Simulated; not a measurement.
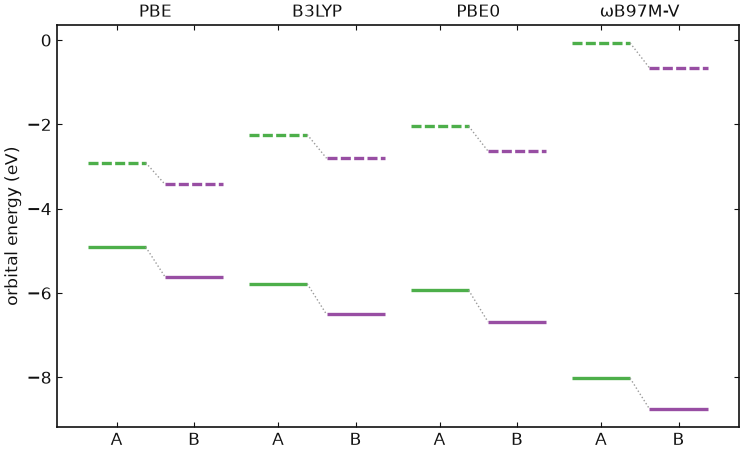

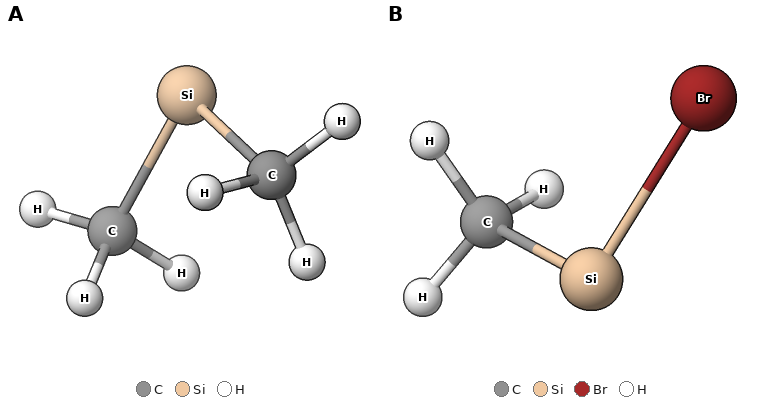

One change: A, C₂H₆Si (SMILES C[Si]C), becomes B, CH₃BrSi (SMILES C[Si]Br). CH₃ on Si is replaced by Br. HOMO (solid) and LUMO (dashed) computed in def2-TZVPP at PBE0-D4/def2-TZVP geometries, both minima by their frequencies, gas phase.

What does the change do to HOMO and LUMO?

PBE: the HOMO falls by 0.71 eV, the LUMO falls by 0.52 eV, and the separation goes from 2.00 to 2.19 eV. B3LYP: the HOMO falls by 0.73 eV, the LUMO falls by 0.56 eV, and the separation goes from 3.54 to 3.70 eV. PBE0: the HOMO falls by 0.75 eV, the LUMO falls by 0.59 eV, and the separation goes from 3.89 to 4.05 eV. ωB97M-V: the HOMO falls by 0.73 eV, the LUMO falls by 0.59 eV, and the separation goes from 7.95 to 8.09 eV.

Do the functionals agree on the effect?

They agree on the direction for both levels; the HOMO shift lies between −0.75 and −0.71 eV and the LUMO shift between −0.59 and −0.52 eV, while the separations themselves differ by up to 6.0 eV between functionals.
